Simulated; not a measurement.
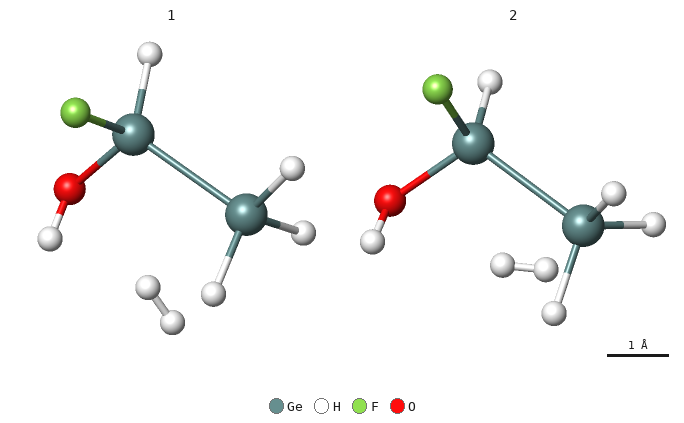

Two geometries of Ge2H7OF, drawn at one scale. One is the start of a relaxation, the other its converged end. The picture is a ball-and-stick view, seen from a free direction.

These are results of an electronic-structure code, RKS PBE0/def2-SVP, not measurements. Settings: no spin polarisation; force threshold 0.03 eV/Å; at most 50 steps.

Question: Which of the two is the end point?

Answer: Structure 1 is the relaxed one. The run was meant to prepare an end point of a later path (reaction) calculation, from a guessed geometry; whether the relaxed structure still is that end point isn't judged here. The energy falls by 3.50 kcal/mol in 17 accepted moves (20 points after the start). Largest force component: 1.4 eV/Å at the start, 0.026 eV/Å at the end. The line search rejected the trial steps at points 8, 12, 17 of the run, counted from 0. An H atom moves most after the best rigid fit: 1.30 Å. Largest moves by element: H 1.30 Å, F 0.58 Å, O 0.49 Å, Ge 0.31 Å. Among the contacts that change: H–H 0.720 → 0.763 Å, Ge–Ge 2.408 → 2.425 Å. Among other motions, groups turn about Ge–Ge by about 40°. The run took 33 s on 4 threads of Intel(R) Xeon(R) 6975P-C (Granite Rapids), on a shared host, peak memory 0.38 GiB.

Limits of the set-up: the start holds two separate molecules, 2.5 Å apart at their closest, whose relative position is a soft coordinate and is computed without a dispersion correction.
